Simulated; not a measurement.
## Stack of 1T-PtSSe under Ga2Se2, shifted by a third of the diagonal in a perpendicular field

Aim: how the stack of 1T-PtSSe under Ga2Se2, shifted by a third of the diagonal screens a field along its normal, and what the field does to its bands. A positive field points along +c.

Calculated with an electronic-structure code; plane-wave DFT, PBE-D3(BJ), built-in PAW.

**1. Set-up**

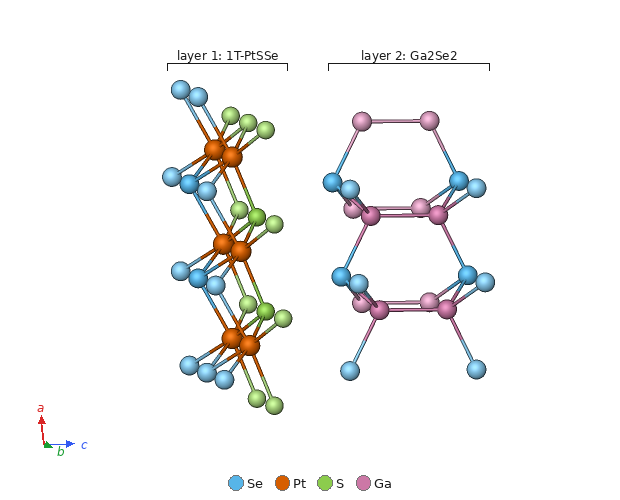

The starting structure, seen from the side, with the c axis across the page (selenium blue, platinum orange, sulfur green, gallium pink). 2×1×1 cells are drawn. Some periodic images of atoms are drawn too.

The cell holds 7 atoms: 3 Se, 1 Pt, 1 S and 2 Ga. Its edges and angles: a = 3.741 Å, b = 3.741 Å, c = 50.442 Å, α = 90.0°, β = 90.0°, γ = 120.0°. Regions: layer 1: 1T-PtSSe, 3 atoms (1 Se, 1 Pt and 1 S); layer 2: Ga2Se2, 4 atoms (2 Se and 2 Ga). Vacuum lies along c.

**2. Relaxing the slab**

The starting cell is a guess, so the in-plane lattice and the atoms are relaxed first, with the slab cut off from its images along the normal.

input.yaml reads:

```yaml
crystal:
  lattice:
    - [3.741, 0.0, 0.0]
    - [-1.8705, 3.2398010356, 0.0]
    - [0.0, 0.0, 50.4415126246]
  atoms:
    - { symbol: Se, position: [0.6666666667, 0.3333333333, 0.4034375446] }
    - { symbol: Pt, position: [0.0, 0.0, 0.4277821844] }
    - { symbol: S, position: [0.3333333333, 0.6666666667, 0.4455141505] }
    - { symbol: Se, position: [0.6666666667, 0.3333333333, 0.5059802198] }
    - { symbol: Ga, position: [0.3333333333, 0.6666666667, 0.5270849099] }
    - { symbol: Ga, position: [0.3333333333, 0.6666666667, 0.5754577653] }
    - { symbol: Se, position: [0.6666666667, 0.3333333333, 0.5965624554] }
  periodic: [true, true, false]
kpoints:
  mp_grid: { grid: [12, 12, 1] }
hamiltonian:
  xc: pbe
  dispersion: d3bj
scf:
  occupations: { method: fermi_dirac, width: 0.05 }
  convergence: { dr2_threshold: 1.0e-09 }
relax:
  f_tol: 0.004
  max_steps: 90
  cell: {}
output:
  write_potential: true
  write_density: true
  volumetric_format: npy
```

Command:

```console
$ dft run input.yaml --threads 4 --pin off --max-ram 8192MiB --backend cpu --events-out ev --progress --plain --runs-dir out
```

Numbers of over 12 decimals in the logs are rounded to 6 here.

Log:

```text
Warning: relax.cell: scf.convergence.dr2_threshold = 1e-9 eV is looser than the 1.7961276069e-10 eV advised for a relaxation that steers and ends on the stress (1e-10 eV for each atom of the cell: 7, times the square of relax.cell.stress_2d_tol = 0.05 N/m over 19.7 Å (the atoms' height at the walk's start and 5 Å past either face), 2.533e-2 GPa, over a crystal's default 0.05). What an SCF threshold leaves in a stress goes as its square root, and in the free energy as the threshold itself, and one threshold admits the most on a small cell: [figures from the program's tests cut] Set scf.convergence.dr2_threshold to 1.7961276069e-10 eV or tighter. [rest of the remark cut]
Engine: dft, x86_64-unknown-linux-gnu
Pseudopotentials: kind: paw
Pseudopotential: Se, paw, valence charge 16, recommended cutoff 420 eV (normal), Se.paw
Pseudopotential: Pt, paw, valence charge 18, recommended cutoff 420 eV (normal), Pt.paw
Pseudopotential: S, paw, valence charge 6, recommended cutoff 420 eV (normal), S.paw
Pseudopotential: Ga, paw, valence charge 13, recommended cutoff 420 eV (normal), Ga.paw
Functional definition: PBE
  parameter kappa = 0.804
  parameter beta = 0.066725
  exchange = pbe_x(kappa = kappa, mu = beta*pi^2/3)
  correlation = pbe_c(beta = beta)
Crystal: 7 atoms, lattice volume = 611.356 Å³
Basis set: ecut = 420 eV, 11965 PW (Γ), exchange–correlation on 54×54×720 points (8 copies of the dense FFT grid, shifted against one another)
Bands: 59, of which v1, the nominal top of the filled ones, is band 49 counted from 1 (48 counted from 0)
Symmetry: 6 space group operations
Space group: P3m1 (ITA 156), of the structure as read, at distance tolerance 8.5e-5 Å
k-points: 19 of 144 (time reversal used)
Non-local potential: Se, projectors of the file, l = 0: 2, l = 1: 2, l = 2: 3, l = 3: 1
Non-local potential: Pt, projectors of the file, l = 0: 3, l = 1: 2, l = 2: 2, l = 3: 1
Non-local potential: S, projectors of the file, l = 0: 2, l = 1: 2, l = 2: 2
Non-local potential: Ga, projectors of the file, l = 0: 2, l = 1: 2, l = 2: 3, l = 3: 1
PAW form: soft (Blöchl's): semilocal exchange-correlation on the pseudo side does not see the compensation charge
PAW one-centre angular grid: Se, 590 points (default); XC on 64 Gauss nodes
PAW one-centre angular grid: Pt, 590 points (default); XC on 64 Gauss nodes
PAW one-centre angular grid: S, 110 points (default); XC on 64 Gauss nodes
PAW one-centre angular grid: Ga, 590 points (default); XC on 64 Gauss nodes
Initial density: superposition of atomic densities (neutral atoms: chi_scale 0, normalization atom), corrected by the library's trained network
Initial wavefunctions: pseudopotential atomic-orbital guess
Functional: x = pbe(κ = 0.804, μ = 0.219515), c = pbe(β = 0.066725)
SCF iter   1: F=—  HF=-37403.280283 eV  |F-HF|=—  |Δ(HF+E_count)|=         —  Δρ=1.69e-3  dr2=8.01e-2  ethr=1.77e-3  ⟨swp⟩=13.0  Hψ=6205  notcnv=0  defer=27
preconditioner: auto → Resta (q_TF=auto, 2.011 Å⁻¹)  ε∞=1.8  [insulator: Δε(μ)=0.871 eV  Ē_g=12.787 eV  σ=0.050 eV  W_gap=1.00  n_scr=86 (ndim 8)  ℏωp=11.6 eV  f_vac=0.737  D(μ)=0.00/eV (n_scr^D=0)  ε∞_Penn≈1.8  vacuum switching on, ρ_ref=1.2e-2 e/Å³]
SCF iter   2: F=—  HF=-37403.291235 eV  |F-HF|=—  |Δ(HF+E_count)|=   1.10e-2  Δρ=1.83e-3  dr2=1.97e-1  ethr=8.17e-5  ⟨swp⟩=4.5  Hψ=2968  notcnv=0  defer=54
preconditioner: auto → LDOS  [insulator: Δε(μ)=0.437 eV  Ē_g=12.693 eV  σ=0.050 eV  W_gap=0.97  n_scr=86 (ndim 8)  ℏωp=11.6 eV  f_vac=0.737  D(μ)=0.08/eV (n_scr^D=2)  ε∞_Penn≈1.8  β→1.0]
SCF iter   3: F=—  HF=-37403.277522 eV  |F-HF|=—  |Δ(HF+E_count)|=   1.37e-2  Δρ=9.73e-4  dr2=3.03e-2  ethr=8.17e-5  ⟨swp⟩=4.4  Hψ=2065  notcnv=0  defer=51
SCF iter   4: F=—  HF=-37403.273466 eV  |F-HF|=—  |Δ(HF+E_count)|=   4.06e-3  Δρ=2.83e-4  dr2=2.97e-3  ethr=3.09e-5  ⟨swp⟩=3.1  Hψ=2006  notcnv=0  defer=45
SCF iter   5: F=—  HF=-37403.272948 eV  |F-HF|=—  |Δ(HF+E_count)|=   5.18e-4  Δρ=8.79e-5  dr2=1.90e-4  ethr=3.03e-6  ⟨swp⟩=2.6  Hψ=1650  notcnv=0  defer=45
SCF iter   6: F=—  HF=-37403.272934 eV  |F-HF|=—  |Δ(HF+E_count)|=   1.44e-5  Δρ=3.33e-5  dr2=9.32e-6  ethr=1.94e-7  ⟨swp⟩=3.2  Hψ=1955  notcnv=0  defer=45
SCF iter   7: F=—  HF=-37403.272873 eV  |F-HF|=—  |Δ(HF+E_count)|=   6.09e-5  Δρ=1.40e-5  dr2=2.56e-6  ethr=9.51e-9  ⟨swp⟩=3.3  Hψ=2202  notcnv=0  defer=45
SCF iter   8: F=—  HF=-37403.272912 eV  |F-HF|=—  |Δ(HF+E_count)|=   3.93e-5  Δρ=5.01e-6  dr2=3.69e-7  ethr=2.62e-9  ⟨swp⟩=2.7  Hψ=1653  notcnv=0  defer=45
SCF iter   9: F=—  HF=-37403.272912 eV  |F-HF|=—  |Δ(HF+E_count)|=   1.44e-7  Δρ=2.33e-6  dr2=6.38e-8  ethr=3.77e-10  ⟨swp⟩=3.1  Hψ=1956  notcnv=0  defer=45
SCF iter  10: F=—  HF=-37403.272912 eV  |F-HF|=—  |Δ(HF+E_count)|=   4.48e-8  Δρ=1.09e-6  dr2=1.30e-8  ethr=6.51e-11  ⟨swp⟩=2.9  Hψ=2026  notcnv=0  defer=45
SCF iter  11: F=—  HF=-37403.272912 eV  |F-HF|=—  |Δ(HF+E_count)|=   1.80e-8  Δρ=3.51e-7  dr2=1.91e-9  ethr=1.33e-11  ⟨swp⟩=2.9  Hψ=1969  notcnv=0  defer=45
SCF iter  12: F=-37403.272912 eV  HF=-37403.272912 eV  |F-HF|=1.44e-9  |Δ(HF+E_count)|=   4.90e-9  Δρ=9.99e-8  dr2=8.08e-11  ethr=1.02e-12  ⟨swp⟩=11.1  Hψ=7809  notcnv=0
SCF 1 converged in 12 iterations: F = -37403.272912 eV  dr2 = 8.08e-11
  greatest PAW one-centre occupation: 1.000 electrons in one spin orbital (limit 2), on the Pt atom at site 1 (counted from 0), in its partial waves of l = 0
relax step   1: F+E_penalty+E_count = -37403.27291214 eV  Δ(F+E_penalty+E_count) = +0.000e0 eV  max|allowed force component| = 2.698e0 eV/Å  Δτ_max = 0.0000 Å  P = +6.269 N/m  Ω = 611.356 Å³  fix = [c, alpha, beta]  reactions: c +0.000 N/m  (12 SCF iters, accepted)
Crystal: 7 atoms, lattice volume = 608.846 Å³
Basis set: ecut = 420 eV, 11953 PW (Γ), exchange–correlation on 54×54×720 points (8 copies of the dense FFT grid, shifted against one another)
Initial density: handed on by an earlier stage of this run
Initial wavefunctions: those handed on with the density
iter 1 solved again at ethr=1.67e-4 eV; its pass at ethr=3.10e-3 eV (dr2=1.64e-1 eV) is discarded
SCF iter   1: F=—  HF=-37403.794620 eV  |F-HF|=—  |Δ(HF+E_count)|=         —  Δρ=5.24e-3  dr2=1.50e-1  ethr=1.67e-4  ⟨swp⟩=4.3  Hψ=5430  notcnv=0
preconditioner: auto → Resta (q_TF=auto, 2.012 Å⁻¹)  ε∞=1.9  [insulator: Δε(μ)=0.721 eV  Ē_g=12.476 eV  σ=0.050 eV  W_gap=1.00  n_scr=86 (ndim 8)  ℏωp=11.7 eV  f_vac=0.732  D(μ)=0.00/eV (n_scr^D=0)  ε∞_Penn≈1.9  vacuum switching on, ρ_ref=1.1e-2 e/Å³]
SCF iter   2: F=—  HF=-37403.805452 eV  |F-HF|=—  |Δ(HF+E_count)|=   1.08e-2  Δρ=3.51e-3  dr2=4.05e-1  ethr=1.53e-4  ⟨swp⟩=4.9  Hψ=3125  notcnv=0  defer=28  recentre
[...]
relax step   3: F+E_penalty+E_count = -37403.78764823 eV  Δ(F+E_penalty+E_count) = -1.727e-2 eV  max|allowed force component| = 5.790e-2 eV/Å  Δτ_max = 0.0870 Å  P = -0.461 N/m  Ω = 600.854 Å³  energy of the carried Pulay correction = +5.573e-4 eV  fix = [c, alpha, beta]  reactions: c -0.000 N/m  (14 SCF iters, accepted)
[...]
relax step   4: F+E_penalty+E_count = -37403.78841898 eV  Δ(F+E_penalty+E_count) = -7.707e-4 eV  max|allowed force component| = 1.170e-2 eV/Å  Δτ_max = 0.0074 Å  P = -0.059 N/m  Ω = 598.927 Å³  energy of the carried Pulay correction = +6.606e-4 eV  fix = [c, alpha, beta]  reactions: c -0.000 N/m  (10 SCF iters, accepted)
[...]
relax step   5: F+E_penalty+E_count = -37403.78842212 eV  Δ(F+E_penalty+E_count) = -3.138e-6 eV  max|allowed force component| = 5.702e-3 eV/Å  Δτ_max = 0.0130 Å  P = -0.009 N/m  Ω = 598.647 Å³  energy of the carried Pulay correction = +6.756e-4 eV  fix = [c, alpha, beta]  (11 SCF iters, rejected (line search))
[...]
relax step   6: F+E_penalty+E_count = -37403.78846138 eV  Δ(F+E_penalty+E_count) = -4.240e-5 eV  max|allowed force component| = 1.043e-3 eV/Å  Δτ_max = 0.0034 Å  P = -0.002 N/m  Ω = 598.721 Å³  energy of the carried Pulay correction = +6.717e-4 eV  fix = [c, alpha, beta]  reactions: c -0.000 N/m  (10 SCF iters, accepted)
Basis set: ecut = 420 eV, 11773 PW (Γ), exchange–correlation on 50×50×720 points (8 copies of the dense FFT grid, shifted against one another)
Initial wavefunctions: pseudopotential atomic-orbital guess (no wavefunctions were taken with the density)
iter 1 solved again at ethr=5.23e-7 eV; its pass at ethr=3.10e-3 eV (dr2=5.12e-4 eV) is discarded
SCF iter   1: F=—  HF=-37403.787858 eV  |F-HF|=—  |Δ(HF+E_count)|=         —  Δρ=1.45e-5  dr2=2.54e-7  ethr=5.23e-7  ⟨swp⟩=5.8  Hψ=10838  notcnv=0
eigensolver tolerance schedule: the retry pair's looser diagonalisation over-reported the residual by 2012.78 of it (diagonalisation noise at 0.51 of the residual, at the tolerance the schedule requests for it); recorded, not acted on — ethr = c·dr2/N_el stays at c = 1.0e-1
preconditioner: auto → Resta (q_TF=auto, 2.018 Å⁻¹)  ε∞=1.9  [insulator: Δε(μ)=0.945 eV  Ē_g=12.501 eV  σ=0.050 eV  W_gap=1.00  n_scr=74 (ndim 8)  ℏωp=11.8 eV  f_vac=0.729  D(μ)=0.00/eV (n_scr^D=0)  ε∞_Penn≈1.9  vacuum switching on, ρ_ref=1.1e-2 e/Å³]
SCF iter   2: F=—  HF=-37403.787843 eV  |F-HF|=—  |Δ(HF+E_count)|=   1.52e-5  Δρ=1.02e-5  dr2=2.64e-7  ethr=2.60e-10  ⟨swp⟩=4.8  Hψ=3586  notcnv=0
SCF iter   3: F=—  HF=-37403.787843 eV  |F-HF|=—  |Δ(HF+E_count)|=   7.67e-8  Δρ=4.56e-6  dr2=5.38e-7  ethr=2.60e-10  ⟨swp⟩=2.4  Hψ=1732  notcnv=0
SCF iter   4: F=—  HF=-37403.787843 eV  |F-HF|=—  |Δ(HF+E_count)|=   2.01e-8  Δρ=3.35e-6  dr2=7.10e-7  ethr=2.60e-10  ⟨swp⟩=3.0  Hψ=1758  notcnv=0
SCF iter   5: F=—  HF=-37403.787843 eV  |F-HF|=—  |Δ(HF+E_count)|=   4.78e-8  Δρ=1.45e-6  dr2=1.00e-7  ethr=2.60e-10  ⟨swp⟩=2.2  Hψ=1540  notcnv=0
SCF iter   6: F=—  HF=-37403.787843 eV  |F-HF|=—  |Δ(HF+E_count)|=   1.02e-8  Δρ=4.29e-7  dr2=8.23e-9  ethr=1.02e-10  ⟨swp⟩=1.9  Hψ=1464  notcnv=0
SCF iter   7: F=-37403.787843 eV  HF=-37403.787843 eV  |F-HF|=7.79e-10  |Δ(HF+E_count)|=  2.40e-10  Δρ=2.78e-7  dr2=5.37e-10  ethr=1.02e-12  ⟨swp⟩=14.3  Hψ=9687  notcnv=0
SCF 7 converged in 7 iterations: F = -37403.787843 eV  dr2 = 5.37e-10
relax step   7: F+E_penalty+E_count = -37403.78784334 eV  Δ(F+E_penalty+E_count) = +6.180e-4 eV  max|allowed force component| = 1.069e-3 eV/Å  Δτ_max = 0.0000 Å  P = -0.004 N/m  Ω = 598.721 Å³  fix = [c, alpha, beta]  reactions: c -0.000 N/m  stress off target by 4.47e-3 N/m on what of the cell is left free  SCF on the basis re-selected at this cell (its energy is not comparable with the rows above)  (7 SCF iters)
basis re-selected at this cell: Δ(F+E_penalty+E_count) = +6.180e-4 eV, ΔP = -0.002 N/m vs the last step (what re-selecting the basis moved, of the pressure what is left beyond the Pulay correction that the steps carried, after the strain that the cell walked since its last selection, with what the two solves' SCF thresholds leave and, on support functions, any second-order correction that the steps lacked; it is no measure of the basis error at this ecutwfc). The dense FFT grid was sized anew with the basis: this SCF ran on 25×25×360 points, the steps before it on 27×27×360, so part of this shift can come from that change (see relax.cell in the input reference). [rest of the remark cut]
WARN: The output density's exchange-correlation potential varies sharply where the density is thin. Do not read a vacuum level from v_tot or v_xc, or from such a field of the output density. On a cell that repeats whose density bears no net charge and no dipole along the vacuum's axis use v_es (v_loc + v_h of the components); under efield.dipole_correction with no amplitude use v_es + v_field, which holds any externa [...]
SCF converged after 7 iterations
Free energy (F): -37403.787843 eV
Harris-Foulkes:  -37403.787843 eV  (|F-HF|=7.79e-10)
Internal energy: -37403.787830 eV  (E = F + TS)
E sigma→0 (E₀):  -37403.787837 eV
Entropy (-TS):   -0.000013 eV (-0.002 meV/atom)
Fermi energy:    -4.731697 eV
--- Per-component energies (eV) ---
  E_band       = -2960.000170
  E_kinetic    = 1329.356433
  E_local      = -624762.782813  (includes V_loc(G=0)·N_el)
  E_nonlocal   = -710.174582
  E_hartree    = 311221.142008
  E_xc         = -809.279732
  E_vxc        = -800.137193  (∫ρ·V_xc dr)
  E_paw        = -19765.288643  (= ΣΔE_a)
  E_vpaw       = -458.542182  (= ΣTr[D̂ρ^β])
  E_aug_tail   = -0.001773  (compensation charges beyond the density's cutoff)
  E_ewald      = 296095.345563
  E_disp       = -2.104292  (pairwise vdW)
  E_smearing   = -0.000013  (= −TS)
  E_closure    = -0.000000  (closes the sum)
  Σ components = -37403.787843   (vs F -37403.787843, Δ=0.00e0)
--- Forces (eV/Å), atoms counted from 1 ---
  atom   1  Se    -0.00000000    -0.00000000     0.00015970
  atom   2  Pt     0.00000000     0.00000000    -0.00106935
  atom   3  S      0.00000000     0.00000000    -0.00014499
  atom   4  Se    -0.00000000    -0.00000000     0.00061715
  atom   5  Ga     0.00000000     0.00000000    -0.00024145
  atom   6  Ga     0.00000000     0.00000000     0.00053145
  atom   7  Se    -0.00000000    -0.00000000     0.00014692
  max |Σ_I F_I| component: 5.66e-7 eV/Å
--- 2D stress c σ (N/m, compression-positive) ---
       -0.004466      -0.000000       0.000000
       -0.000000      -0.004466       0.000000
        0.000000       0.000000      -0.000000
  P = ½ c Tr σ = -0.0045 N/m
--- Band table (eV; the first three rows and the last of 19) ---
  k-point 0: bands = [... 45 lower, -5.9779, -5.8733, -5.8733, -5.3728, -3.0943, -2.8536, -2.8536, -2.2909, ... 6 higher]
  k-point 1: bands = [... 45 lower, -6.0978, -6.0561, -5.9662, -5.2382, -3.3075, -2.9656, -2.6538, -1.8436, ... 6 higher]
  k-point 2: bands = [... 45 lower, -6.2196, -6.0819, -6.0596, -5.2753, -4.0218, -3.1709, -2.2079, -2.0145, ... 6 higher]
  k-point 18: bands = [... 45 lower, -7.2913, -7.1779, -6.8347, -6.5735, -4.2060, -3.6432, -3.1671, -2.1487, ... 6 higher]
  the weakly bound empty levels are not read free of the cell's end (no_gap_told)
--- Relaxed structure (6 steps of the walk, 5 accepted, 1 SCFs on fresh bases) ---
  F+E_penalty+E_count = -37403.78784334 eV   max|allowed force component| = 1.069e-3 eV/Å   (the final SCF, on the basis selected at the relaxed cell)
  cell:  # Å, volume = 598.7207 Å³
    - [3.702140, 0, 0]
    - [-1.851070, 3.206147, 0]
    - [0, 0, 50.4415126246]
  atoms:
    - { symbol: Se, position: [0.666667, 0.333333, 0.399528] }
    - { symbol: Pt, position: [0, 0, 0.425466] }
    - { symbol: S, position: [0.333333, 0.666667, 0.448603] }
    - { symbol: Se, position: [0.666667, 0.333333, 0.503904] }
    - { symbol: Ga, position: [0.333333, 0.666667, 0.527823] }
    - { symbol: Ga, position: [0.333333, 0.666667, 0.576231] }
    - { symbol: Se, position: [0.666667, 0.333333, 0.600263] }
```

It took 8.2 min on 4 threads of Intel Xeon at 2.50GHz (Skylake/Cascade Lake), shared host; peak memory 1.4 GiB.

Step by step:

```
step  energy less that of the first step (eV)  largest force component (eV/Å)  volume (Å³)
   1                                   0.0000                          2.6978       611.36
   2                                  -0.4975                          0.2040       608.85
   3                                  -0.5147                          0.0579       600.85
   4                                  -0.5155                          0.0117       598.93
   5                                  -0.5155                          0.0057       598.65
   6                                  -0.5155                          0.0010       598.72
  7*                                  -0.5149                          0.0011       598.72
```

Relaxation steps marked * repeat the geometry before them on a plane-wave basis chosen anew for their cell, so energy and pressure can jump there. Relaxation step 5 was tried and not accepted.

The run keeps the 6 symmetry operations that it works with, so distortions that break them were not tested.

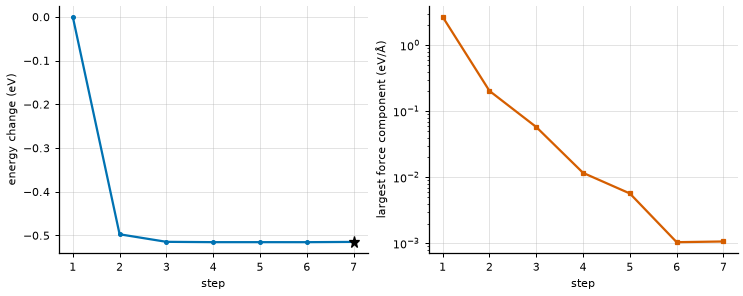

Energy and largest force along the relaxation. Stars mark steps on a basis chosen anew.

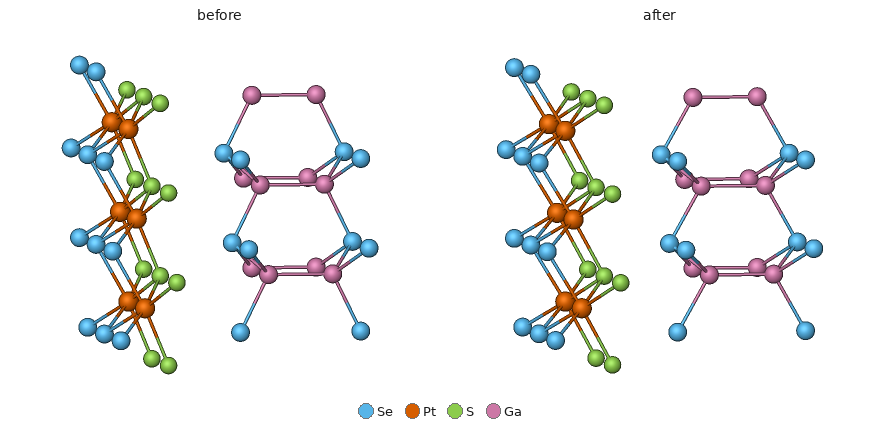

The structure before and after the relaxation, drawn at the same scale.

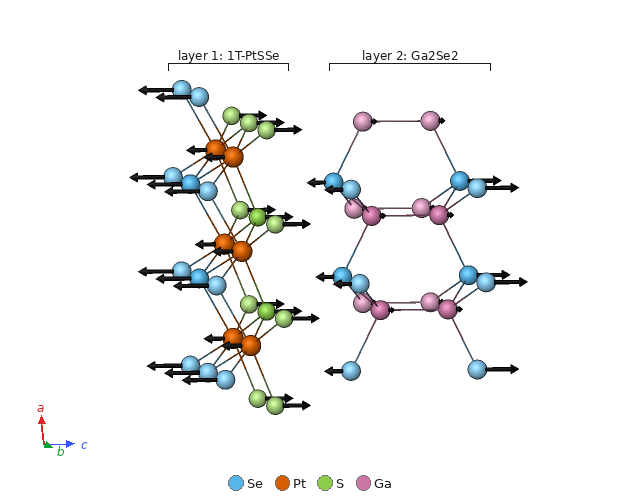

Displacements in the relaxation, exaggerated, measured against the changing cell; the longest in the cell stands for 0.20 Å. 2×1×1 cells are drawn. Some periodic images of atoms are drawn too.

```
cell as run  before  after  change
      a (Å)   3.741  3.702  -1.0 %
      b (Å)   3.741  3.702  -1.0 %
```

The atoms that moved most (Å, along periodic axes as changes of fractional coordinates times the final cell, across vacuum about the mean position):

```
atom     dx     dy      dz  length
 Se1  0.000  0.000  -0.197   0.197
 Se7  0.000  0.000   0.187   0.187
  S3  0.000  0.000   0.156   0.156
 Pt2  0.000  0.000  -0.117   0.117
 Se4  0.000  0.000  -0.105   0.105
 Ga6  0.000  0.000   0.039   0.039
 Ga5  0.000  0.000   0.037   0.037
```

The lattice constant a goes from 3.741 to 3.702 Å.

[end of part 1 of 2]

[Logs are printed without paths, hosts, clocks, repeated set-up lines and the standing remarks that a program may print on its own settings, such as how far it seeks lower states.]

[Hosts, paths, dates, database ids (printed as entryN), source tags and the programs' standing remarks are cut or masked in the printed files.]

[Maps of the electrostatic potential energy from the program leave out the sawtooth potential of an applied field or a dipole correction, so their vacuum need not be flat; planar profiles and work functions include it.]
